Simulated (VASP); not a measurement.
Run report: SnTeS₄, geometry relaxation (part 1 of 7)

- system: SnTeS₄ (I4/mmm, 6 atoms in the cell)
- method: Kohn-Sham DFT of a periodic cell, PBE, VASP PAW PBE potentials, recommended, no spin polarisation (VASP 6.6.1)

The structure was built on a prototype by a generator; it need not be a known phase. The run did not end well.

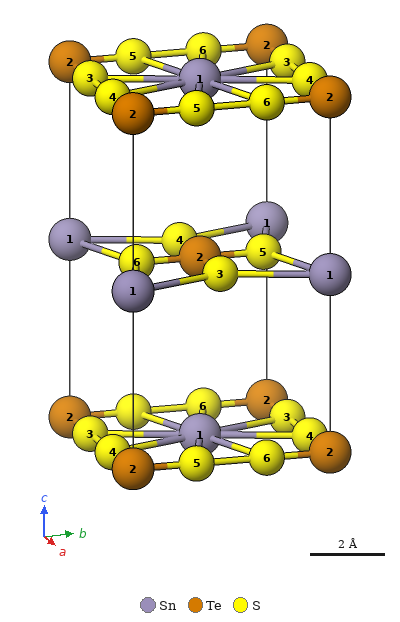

The starting structure (ball-and-stick view of the cell 2 times as large as that of the calculation, set on its symmetry axes, seen slightly off an axis; atoms are numbered from 1 in the order of the input).

INCAR
```
ALGO = Fast
EDIFF = 1E-4
EDIFFG = -0.08
ENCUT = 520
GGA = PE
IBRION = 2
ISIF = 3
ISMEAR = 0
LASPH = True
LCHARG = False
LREAL = False
LWAVE = False
NELM = 60
NSW = 24
PREC = Normal
SIGMA = 0.15
```

KPOINTS
```
k-points
0
Gamma
  4 4 4
```

POSCAR
```
SnTeS4
1.0
   -2.7964050600      2.7964050600      4.9785261000
    2.7964050600     -2.7964050600      4.9785261000
    2.7964050600      2.7964050600     -4.9785261000
Sn Te S
1 1 4
Direct
    0.5000000000      0.5000000000      0.0000000000
    0.0000000000      0.0000000000      0.0000000000
    0.0000000000      0.3219229200      0.3219229200
    0.0000000000      0.6780770800      0.6780770800
    0.3219229200      0.0000000000      0.3219229200
    0.6780770800      0.0000000000      0.6780770800
```

Hardware: 1 thread of Intel Xeon @ 2.50GHz (Skylake/Cascade Lake), 128 GiB of memory available, shared host.

Launched with:
```bash
cat potpaw_PBE.64/Sn_d/POTCAR potpaw_PBE.64/Te/POTCAR potpaw_PBE.64/S/POTCAR > POTCAR
mpirun -np 1 vasp_std > vasp.out
```

OSZICAR
```
N       E                     dE             d eps       ncg     rms          rms(c)
DAV:   1     0.467140822379E+03    0.46714E+03   -0.19512E+04   676   0.172E+03
DAV:   2     0.802796723380E+02   -0.38686E+03   -0.37955E+03   750   0.407E+02
DAV:   3     0.939955942374E+01   -0.70880E+02   -0.68370E+02   890   0.160E+02
DAV:   4     0.500345171032E+01   -0.43961E+01   -0.41357E+01   798   0.401E+01
DAV:   5     0.474240570087E+01   -0.26105E+00   -0.23178E+00  1036   0.830E+00    0.645E+01
RMM:   6     0.763132767018E+01    0.28889E+01   -0.51694E+00   745   0.982E+00    0.374E+01
RMM:   7     0.800213695541E+01    0.37081E+00   -0.17413E+00   806   0.813E+00    0.972E+00
RMM:   8     0.796889026685E+01   -0.33247E-01   -0.45259E-01   955   0.362E+00    0.214E+00
RMM:   9     0.797994279684E+01    0.11053E-01   -0.45564E-02   847   0.132E+00    0.188E+00
RMM:  10     0.798608164358E+01    0.61388E-02   -0.45255E-02   729   0.105E+00    0.345E-01
RMM:  11     0.798658482012E+01    0.50318E-03   -0.59324E-03   827   0.521E-01    0.212E-01
RMM:  12     0.798653286601E+01   -0.51954E-04   -0.15356E-03   819   0.235E-01    0.194E-01
RMM:  13     0.798651954924E+01   -0.13317E-04   -0.19364E-04   425   0.955E-02
   1 F= 0.79865195E+01 E0= 0.79968066E+01  d E =0.798652E+01
       N       E                     dE             d eps       ncg     rms          rms(c)
DAV:   1    -0.548921876168E+02   -0.62879E+02   -0.12849E+04   898   0.748E+02    0.342E+02
RMM:   2     0.226119568365E+03    0.28101E+03   -0.12423E+03   963   0.177E+02    0.209E+02
RMM:   3     0.349807745991E+03    0.12369E+03   -0.65635E+02   843   0.160E+02    0.131E+02
RMM:   4     0.365026557714E+03    0.15219E+02   -0.16656E+02   880   0.907E+01    0.103E+02
RMM:   5     0.361331292349E+03   -0.36953E+01   -0.32430E+01   905   0.534E+01    0.381E+01
RMM:   6     0.363841845827E+03    0.25106E+01   -0.73121E+00   952   0.342E+01    0.588E+01
RMM:   7     0.363502083803E+03   -0.33976E+00   -0.94898E-01  1028   0.186E+01    0.709E+01
RMM:   8     0.364052074907E+03    0.54999E+00   -0.11235E+01   938   0.159E+01    0.574E+01
RMM:   9     0.363820110857E+03   -0.23196E+00   -0.72751E+00   911   0.116E+01    0.475E+01
RMM:  10     0.364129624214E+03    0.30951E+00   -0.32103E+00   917   0.914E+00    0.302E+01
RMM:  11     0.364182471239E+03    0.52847E-01   -0.19374E+00  1045   0.707E+00    0.290E+01
RMM:  12     0.364465200471E+03    0.28273E+00   -0.19175E+00   944   0.707E+00    0.205E+01
RMM:  13     0.364513305259E+03    0.48105E-01   -0.21148E+00   958   0.694E+00    0.128E+01
RMM:  14     0.364500179566E+03   -0.13126E-01   -0.57891E-01  1009   0.576E+00    0.138E+01
RMM:  15     0.364437263011E+03   -0.62917E-01   -0.86787E-01   947   0.543E+00    0.134E+01
RMM:  16     0.364419761046E+03   -0.17502E-01   -0.89341E-01  1045   0.492E+00    0.119E+01
RMM:  17     0.364386822200E+03   -0.32939E-01   -0.93820E-01   958   0.496E+00    0.923E+00
RMM:  18     0.364342803961E+03   -0.44018E-01   -0.86980E-01  1002   0.482E+00    0.746E+00
RMM:  19     0.364300841127E+03   -0.41963E-01   -0.60412E-01   982   0.450E+00    0.787E+00
RMM:  20     0.364259832001E+03   -0.41009E-01   -0.83247E-01  1036   0.467E+00    0.474E+00
RMM:  21     0.364223751113E+03   -0.36081E-01   -0.64928E-01   957   0.448E+00    0.368E+00
RMM:  22     0.364192328370E+03   -0.31423E-01   -0.54407E-01   981   0.434E+00    0.221E+00
RMM:  23     0.364167645643E+03   -0.24683E-01   -0.45850E-01   972   0.419E+00    0.196E+00
RMM:  24     0.364147078583E+03   -0.20567E-01   -0.41564E-01   914   0.405E+00    0.225E+00
RMM:  25     0.364127431596E+03   -0.19647E-01   -0.39869E-01   840   0.396E+00    0.272E+00
RMM:  26     0.364105653605E+03   -0.21778E-01   -0.42242E-01   857   0.390E+00    0.284E+00
RMM:  27     0.364082991061E+03   -0.22663E-01   -0.42540E-01   819   0.381E+00    0.318E+00
RMM:  28     0.364060970781E+03   -0.22020E-01   -0.41716E-01   788   0.374E+00    0.361E+00
RMM:  29     0.364041226792E+03   -0.19744E-01   -0.39549E-01   822   0.368E+00    0.391E+00
RMM:  30     0.364022490827E+03   -0.18736E-01   -0.38081E-01   754   0.362E+00    0.435E+00
RMM:  31     0.364005729033E+03   -0.16762E-01   -0.36140E-01   734   0.357E+00    0.473E+00
RMM:  32     0.363989554041E+03   -0.16175E-01   -0.34823E-01   734   0.352E+00    0.517E+00
RMM:  33     0.363977255618E+03   -0.12298E-01   -0.31688E-01   700   0.347E+00    0.560E+00
RMM:  34     0.363964799809E+03   -0.12456E-01   -0.30890E-01   696   0.343E+00    0.606E+00
RMM:  35     0.363955184537E+03   -0.96153E-02   -0.28581E-01   682   0.338E+00    0.648E+00
RMM:  36     0.363944891792E+03   -0.10293E-01   -0.28734E-01   670   0.334E+00    0.693E+00
RMM:  37     0.363937384752E+03   -0.75070E-02   -0.26046E-01   653   0.330E+00    0.736E+00
RMM:  38     0.363929661195E+03   -0.77236E-02   -0.26214E-01   667   0.326E+00    0.776E+00
RMM:  39     0.363923264969E+03   -0.63962E-02   -0.24393E-01   657   0.323E+00    0.817E+00
RMM:  40     0.363916639684E+03   -0.66253E-02   -0.25050E-01   647   0.319E+00    0.857E+00
RMM:  41     0.363911439891E+03   -0.51998E-02   -0.23273E-01   636   0.316E+00    0.896E+00
RMM:  42     0.363905640573E+03   -0.57993E-02   -0.23792E-01   633   0.312E+00    0.936E+00
RMM:  43     0.363901586448E+03   -0.40541E-02   -0.21874E-01   641   0.309E+00    0.973E+00
RMM:  44     0.363896874559E+03   -0.47119E-02   -0.22423E-01   641   0.306E+00    0.101E+01
RMM:  45     0.363893235549E+03   -0.36390E-02   -0.21007E-01   666   0.304E+00    0.104E+01
RMM:  46     0.363888831780E+03   -0.44038E-02   -0.21923E-01   659   0.301E+00    0.107E+01
RMM:  47     0.363891578826E+03    0.27470E-02   -0.19878E-01   778   0.300E+00    0.109E+01
RMM:  48     0.363894146095E+03    0.25673E-02   -0.20263E-01   777   0.296E+00    0.111E+01
RMM:  49     0.363888181577E+03   -0.59645E-02   -0.19379E-01   710   0.293E+00    0.115E+01
RMM:  50     0.363889495256E+03    0.13137E-02   -0.19718E-01   776   0.291E+00    0.116E+01
RMM:  51     0.363884329243E+03   -0.51660E-02   -0.19096E-01   708   0.289E+00    0.119E+01
RMM:  52     0.363867290682E+03   -0.17039E-01   -0.21686E-01   851   0.290E+00    0.119E+01
RMM:  53     0.363868460693E+03    0.11700E-02   -0.15784E-01   719   0.285E+00    0.121E+01
RMM:  54     0.363863041049E+03   -0.54196E-02   -0.23669E-01   701   0.282E+00    0.124E+01
RMM:  55     0.363863221995E+03    0.18095E-03   -0.16359E-01   656   0.280E+00    0.127E+01
RMM:  56     0.363860460296E+03   -0.27617E-02   -0.19454E-01   650   0.278E+00    0.129E+01
RMM:  57     0.363866337937E+03    0.58776E-02   -0.16860E-01   779   0.277E+00    0.130E+01
RMM:  58     0.363866697201E+03    0.35926E-03   -0.18376E-01   680   0.274E+00    0.132E+01
RMM:  59     0.363867892947E+03    0.11957E-02   -0.16278E-01   659   0.272E+00    0.135E+01
RMM:  60     0.363866565915E+03   -0.13270E-02   -0.17771E-01   644   0.271E+00
   2 F= 0.36386657E+03 E0= 0.36388794E+03  d E =0.355880E+03
       N       E                     dE             d eps       ncg     rms          rms(c)
DAV:   1    -0.222660397652E+03   -0.58653E+03   -0.62061E+03   766   0.355E+02    0.505E+02
RMM:   2     0.687153458049E+03    0.90981E+03   -0.59732E+02  1050   0.123E+02    0.296E+02
RMM:   3     0.156032228572E+04    0.87317E+03   -0.32799E+02  1173   0.124E+02    0.302E+01
RMM:   4     0.169914791922E+04    0.13883E+03   -0.10981E+02  1203   0.854E+01    0.195E+01
RMM:   5     0.187160078992E+04    0.17245E+03    0.13738E+01  1217   0.697E+01    0.106E+01
RMM:   6     0.209303200288E+04    0.22143E+03    0.19796E+02  1225   0.799E+01    0.112E+01
RMM:   7     0.212946227636E+04    0.36430E+02    0.14855E+02  1249   0.695E+01    0.835E+00
RMM:   8     0.215406933190E+04    0.24607E+02   -0.26030E+01  1240   0.639E+01    0.212E+00
RMM:   9     0.215592967532E+04    0.18603E+01   -0.28406E+01  1248   0.559E+01    0.249E+00
RMM:  10     0.215553027648E+04   -0.39940E+00    0.24514E+00  1251   0.480E+01    0.158E+00
RMM:  11     0.215498433471E+04   -0.54594E+00   -0.70274E+00  1234   0.428E+01    0.955E-01
RMM:  12     0.215462589692E+04   -0.35844E+00   -0.40350E+00  1243   0.395E+01    0.498E-01
RMM:  13     0.215421952824E+04   -0.40637E+00   -0.32185E+00  1236   0.368E+01    0.526E-01
RMM:  14     0.215367673033E+04   -0.54280E+00   -0.56394E+00  1236   0.345E+01    0.302E-01
RMM:  15     0.215312078872E+04   -0.55594E+00   -0.53728E+00  1236   0.326E+01    0.237E-01
RMM:  16     0.215251891069E+04   -0.60188E+00   -0.59213E+00  1235   0.309E+01    0.279E-01
RMM:  17     0.215199750288E+04   -0.52141E+00   -0.52131E+00  1236   0.296E+01    0.255E-01
RMM:  18     0.215161296594E+04   -0.38454E+00   -0.38818E+00  1223   0.283E+01    0.255E-01
RMM:  19     0.215110550716E+04   -0.50746E+00   -0.50979E+00  1223   0.272E+01    0.335E-01
RMM:  20     0.215046255445E+04   -0.64295E+00   -0.62860E+00  1223   0.263E+01    0.941E-01
RMM:  21     0.215022936705E+04   -0.23319E+00   -0.26049E+00  1221   0.253E+01    0.783E-01
RMM:  22     0.214977670420E+04   -0.45266E+00   -0.46706E+00  1219   0.245E+01    0.871E-01
RMM:  23     0.214942697880E+04   -0.34973E+00   -0.36089E+00  1222   0.237E+01    0.940E-01
RMM:  24     0.214893897358E+04   -0.48801E+00   -0.49047E+00  1222   0.230E+01    0.118E+00
RMM:  25     0.214892787377E+04   -0.11100E-01   -0.72297E-01  1234   0.222E+01    0.509E-01
RMM:  26     0.214859390135E+04   -0.33397E+00   -0.34754E+00  1223   0.215E+01    0.432E-01
RMM:  27     0.214837776191E+04   -0.21614E+00   -0.22215E+00  1222   0.210E+01    0.471E-01
RMM:  28     0.214807372400E+04   -0.30404E+00   -0.30763E+00  1220   0.205E+01    0.606E-01
RMM:  29     0.214794085674E+04   -0.13287E+00   -0.14298E+00  1221   0.200E+01    0.625E-01
RMM:  30     0.214778570733E+04   -0.15515E+00   -0.16768E+00  1221   0.195E+01    0.570E-01
RMM:  31     0.214761873321E+04   -0.16697E+00   -0.17336E+00  1221   0.191E+01    0.607E-01
RMM:  32     0.214740710119E+04   -0.21163E+00   -0.21380E+00  1215   0.187E+01    0.723E-01
RMM:  33     0.214725907062E+04   -0.14803E+00   -0.15444E+00  1217   0.183E+01    0.764E-01
RMM:  34     0.214707071381E+04   -0.18836E+00   -0.19070E+00  1212   0.180E+01    0.876E-01
RMM:  35     0.214693475451E+04   -0.13596E+00   -0.14099E+00  1210   0.176E+01    0.935E-01
RMM:  36     0.214676591504E+04   -0.16884E+00   -0.17180E+00  1205   0.173E+01    0.104E+00
RMM:  37     0.214663533880E+04   -0.13058E+00   -0.13577E+00  1202   0.170E+01    0.111E+00
RMM:  38     0.214649967193E+04   -0.13567E+00   -0.14079E+00  1202   0.168E+01    0.118E+00
RMM:  39     0.214637942360E+04   -0.12025E+00   -0.12505E+00  1204   0.165E+01    0.125E+00
RMM:  40     0.214625135948E+04   -0.12806E+00   -0.13108E+00  1198   0.162E+01    0.136E+00
RMM:  41     0.214613415677E+04   -0.11720E+00   -0.12011E+00  1198   0.160E+01    0.145E+00
RMM:  42     0.214602216483E+04   -0.11199E+00   -0.11563E+00  1195   0.157E+01    0.156E+00
RMM:  43     0.214590754725E+04   -0.11462E+00   -0.11785E+00  1197   0.155E+01    0.165E+00
RMM:  44     0.214578453751E+04   -0.12301E+00   -0.12589E+00  1194   0.153E+01    0.176E+00
RMM:  45     0.214562241420E+04   -0.16212E+00   -0.15320E+00  1190   0.151E+01    0.192E+00
RMM:  46     0.214550863445E+04   -0.11378E+00   -0.11531E+00  1184   0.149E+01    0.201E+00
RMM:  47     0.214545830313E+04   -0.50331E-01   -0.69655E-01  1186   0.147E+01    0.201E+00
RMM:  48     0.214533940486E+04   -0.11890E+00   -0.12180E+00  1184   0.145E+01    0.213E+00
RMM:  49     0.214523712876E+04   -0.10228E+00   -0.10166E+00  1176   0.143E+01    0.223E+00
RMM:  50     0.214511907136E+04   -0.11806E+00   -0.11806E+00  1170   0.141E+01    0.236E+00
RMM:  51     0.214503287493E+04   -0.86196E-01   -0.88066E-01  1174   0.139E+01    0.245E+00
RMM:  52     0.214492393389E+04   -0.10894E+00   -0.10694E+00  1175   0.138E+01    0.258E+00
RMM:  53     0.214485614283E+04   -0.67791E-01   -0.71809E-01  1161   0.136E+01    0.265E+00
RMM:  54     0.214478396621E+04   -0.72177E-01   -0.77544E-01  1171   0.134E+01    0.275E+00
RMM:  55     0.214472288327E+04   -0.61083E-01   -0.65810E-01  1163   0.133E+01    0.282E+00
RMM:  56     0.214464023404E+04   -0.82649E-01   -0.80219E-01  1170   0.131E+01    0.293E+00
RMM:  57     0.214452133873E+04   -0.11890E+00   -0.10329E+00  1182   0.130E+01    0.307E+00
RMM:  58     0.214440931725E+04   -0.11202E+00   -0.93771E-01  1173   0.129E+01    0.321E+00
RMM:  59     0.214433979457E+04   -0.69523E-01   -0.65229E-01  1170   0.127E+01    0.330E+00
RMM:  60     0.214428451595E+04   -0.55279E-01   -0.56187E-01  1174   0.126E+01
   3 F= 0.21442845E+04 E0= 0.21443025E+04  d E =0.213630E+04
       N       E                     dE             d eps       ncg     rms          rms(c)
DAV:   1    -0.271653451637E+03   -0.24160E+04   -0.21601E+04  1144   0.567E+01    0.308E+02
RMM:   2    -0.145813344048E+02    0.25707E+03   -0.79228E+02  1030   0.177E+02    0.160E+02
RMM:   3     0.326587428805E+03    0.34117E+03   -0.28623E+02  1031   0.947E+01    0.250E+01
RMM:   4     0.452493609373E+03    0.12591E+03   -0.75585E+01  1071   0.591E+01    0.343E+01
RMM:   5     0.569593473114E+03    0.11710E+03   -0.47329E+01  1034   0.408E+01    0.185E+01
RMM:   6     0.691801186446E+03    0.12221E+03   -0.12011E+02   967   0.457E+01    0.536E+01
RMM:   7     0.688339233584E+03   -0.34620E+01   -0.34541E+01  1095   0.269E+01    0.546E+01
RMM:   8     0.686507153022E+03   -0.18321E+01   -0.17897E+01  1179   0.209E+01    0.547E+01
RMM:   9     0.686538127125E+03    0.30974E-01   -0.79520E+00  1144   0.178E+01    0.560E+01
RMM:  10     0.693801509376E+03    0.72634E+01   -0.24870E+01   969   0.247E+01    0.567E+01
RMM:  11     0.691594536281E+03   -0.22070E+01   -0.20297E+01  1124   0.194E+01    0.579E+01
RMM:  12     0.690782688694E+03   -0.81185E+00   -0.20833E+01  1087   0.165E+01    0.533E+01
RMM:  13     0.690700101255E+03   -0.82587E-01   -0.13069E+01  1139   0.140E+01    0.493E+01
RMM:  14     0.692293818796E+03    0.15937E+01   -0.11907E+01  1030   0.127E+01    0.451E+01
RMM:  15     0.694868038722E+03    0.25742E+01   -0.88800E+00  1019   0.119E+01    0.365E+01
RMM:  16     0.699078875142E+03    0.42108E+01   -0.96339E+00  1029   0.121E+01    0.258E+01
RMM:  17     0.699707993554E+03    0.62912E+00   -0.28491E+00  1133   0.962E+00    0.252E+01
RMM:  18     0.694543106914E+03   -0.51649E+01   -0.74804E+00  1032   0.994E+00    0.320E+01
RMM:  19     0.704243739973E+03    0.97006E+01   -0.24160E+01  1091   0.160E+01    0.173E+01
RMM:  20     0.704022303102E+03   -0.22144E+00   -0.13690E+01  1015   0.120E+01    0.792E+00
RMM:  21     0.703665020711E+03   -0.35728E+00   -0.26182E-01  1017   0.906E+00    0.101E+01
RMM:  22     0.702216868868E+03   -0.14482E+01   -0.27389E+00  1060   0.885E+00    0.156E+01
RMM:  23     0.700623851891E+03   -0.15930E+01   -0.28947E+00  1072   0.758E+00    0.175E+01
RMM:  24     0.700974467700E+03    0.35062E+00    0.16082E+00  1125   0.635E+00    0.178E+01
RMM:  25     0.701563698302E+03    0.58923E+00    0.10838E-01  1090   0.588E+00    0.161E+01
RMM:  26     0.701955511396E+03    0.39181E+00   -0.55652E-01  1067   0.568E+00    0.151E+01
RMM:  27     0.702179780189E+03    0.22427E+00   -0.72491E-01  1104   0.541E+00    0.145E+01
RMM:  28     0.702148277580E+03   -0.31503E-01   -0.56936E-01  1124   0.511E+00    0.146E+01
RMM:  29     0.702232060738E+03    0.83783E-01   -0.47956E-01  1031   0.507E+00    0.127E+01
RMM:  30     0.702716450830E+03    0.48439E+00   -0.33197E+00  1094   0.570E+00    0.939E+00
RMM:  31     0.702718629205E+03    0.21784E-02    0.57685E-01  1110   0.485E+00    0.106E+01
RMM:  32     0.702564690988E+03   -0.15394E+00   -0.15120E+00  1124   0.461E+00    0.105E+01
RMM:  33     0.702551374247E+03   -0.13317E-01   -0.12803E+00  1069   0.466E+00    0.103E+01
RMM:  34     0.702454683434E+03   -0.96691E-01   -0.11925E+00  1120   0.447E+00    0.108E+01
RMM:  35     0.702376816045E+03   -0.77867E-01   -0.90452E-01  1092   0.433E+00    0.111E+01
RMM:  36     0.702305080784E+03   -0.71735E-01   -0.94033E-01  1099   0.424E+00    0.113E+01
RMM:  37     0.702341397802E+03    0.36317E-01   -0.22150E+00  1124   0.468E+00    0.106E+01
RMM:  38     0.702325962655E+03   -0.15435E-01   -0.13891E+00  1116   0.450E+00    0.102E+01
RMM:  39     0.702262342252E+03   -0.63620E-01   -0.97861E-01  1101   0.424E+00    0.102E+01
RMM:  40     0.702199951691E+03   -0.62391E-01   -0.73365E-01  1103   0.410E+00    0.101E+01
RMM:  41     0.702138825736E+03   -0.61126E-01   -0.66976E-01  1077   0.399E+00    0.103E+01
RMM:  42     0.702088124046E+03   -0.50702E-01   -0.58862E-01  1074   0.390E+00    0.101E+01
RMM:  43     0.702035405720E+03   -0.52718E-01   -0.56187E-01  1049   0.381E+00    0.103E+01
RMM:  44     0.701985280030E+03   -0.50126E-01   -0.62510E-01  1066   0.376E+00    0.101E+01
RMM:  45     0.701933422035E+03   -0.51858E-01   -0.74887E-01  1097   0.376E+00    0.949E+00
RMM:  46     0.701892848455E+03   -0.40574E-01   -0.59682E-01  1101   0.371E+00    0.914E+00
RMM:  47     0.701859121688E+03   -0.33727E-01   -0.41755E-01  1083   0.362E+00    0.919E+00
RMM:  48     0.701829357390E+03   -0.29764E-01   -0.33632E-01  1055   0.354E+00    0.931E+00
RMM:  49     0.701795405455E+03   -0.33952E-01   -0.39012E-01  1053   0.348E+00    0.939E+00
RMM:  50     0.701767721208E+03   -0.27684E-01   -0.30570E-01  1039   0.342E+00    0.952E+00
RMM:  51     0.701741432518E+03   -0.26289E-01   -0.35194E-01  1058   0.337E+00    0.962E+00
RMM:  52     0.701471593119E+03   -0.26984E+00   -0.24706E+00  1196   0.425E+00    0.928E+00
RMM:  53     0.701486823671E+03    0.15231E-01    0.10541E-01  1075   0.348E+00    0.953E+00
RMM:  54     0.701418569892E+03   -0.68254E-01   -0.68638E-01  1028   0.337E+00    0.991E+00
RMM:  55     0.701402585249E+03   -0.15985E-01   -0.16832E-01  1017   0.330E+00    0.101E+01
RMM:  56     0.701374326766E+03   -0.28258E-01   -0.35935E-01  1045   0.324E+00    0.103E+01
RMM:  57     0.701350786976E+03   -0.23540E-01   -0.25175E-01  1021   0.318E+00    0.106E+01
RMM:  58     0.701324481518E+03   -0.26305E-01   -0.29619E-01  1001   0.313E+00    0.108E+01
RMM:  59     0.701302099991E+03   -0.22382E-01   -0.25930E-01   963   0.308E+00    0.109E+01
RMM:  60     0.701283066335E+03   -0.19034E-01   -0.22985E-01   986   0.304E+00
   4 F= 0.70128307E+03 E0= 0.70129056E+03  d E =0.693297E+03
       N       E                     dE             d eps       ncg     rms          rms(c)
DAV:   1     0.279713553088E+03   -0.42159E+03   -0.38981E+03  1168   0.205E+02    0.547E+01
RMM:   2     0.251341279567E+03   -0.28372E+02   -0.57282E+02   802   0.984E+01    0.722E+01
RMM:   3     0.241800723033E+03   -0.95406E+01   -0.12470E+02   749   0.450E+01    0.120E+02
RMM:   4     0.233733216791E+03   -0.80675E+01   -0.44660E+01   766   0.292E+01    0.170E+02
RMM:   5     0.190703195723E+03   -0.43030E+02   -0.38654E+01   775   0.246E+01    0.268E+02
RMM:   6     0.369923633454E+02   -0.15371E+03   -0.83974E+01   836   0.402E+01    0.482E+02
```

The PBE cell relaxation behind this (6 atoms in its input) lasted 44 min of wall time on one MPI rank of Intel Xeon Platinum 8259CL (Skylake/Cascade Lake). The machine was shared with other jobs.
